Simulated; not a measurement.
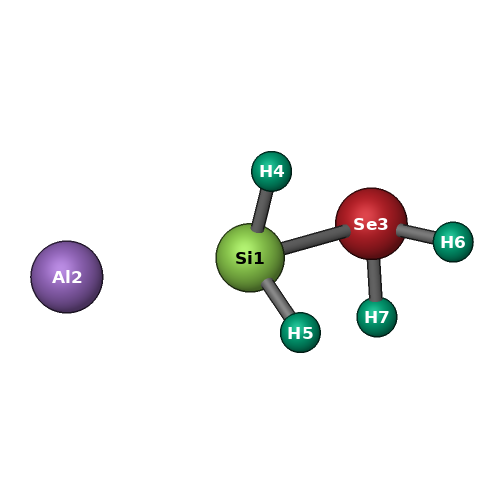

The questions are on Mulliken charges. Charge +1, singlet. The computed structure is the end point of a PBE-D4/def2-SVP optimisation. No frequency run is at hand to confirm it as a minimum. Method: RKS PBE-D4/def2-SVP.

Give the Mulliken charges atom by atom.

| atom | value (e) |
| --- | --- |
| Si1 | −0.11 |
| Al2 | 0.60 |
| Se3 | 0.14 |
| H4 | 0.03 |
| H5 | 0.04 |
| H6 | 0.16 |
| H7 | 0.15 |

Mulliken values depend strongly on the basis set and can even reverse the polarity of a bond.

Timing: the run behind this (7 atoms in its input) needed 29 s on 2 threads of Intel Xeon Platinum 8259CL. The host was shared with other jobs. The program was a development build.
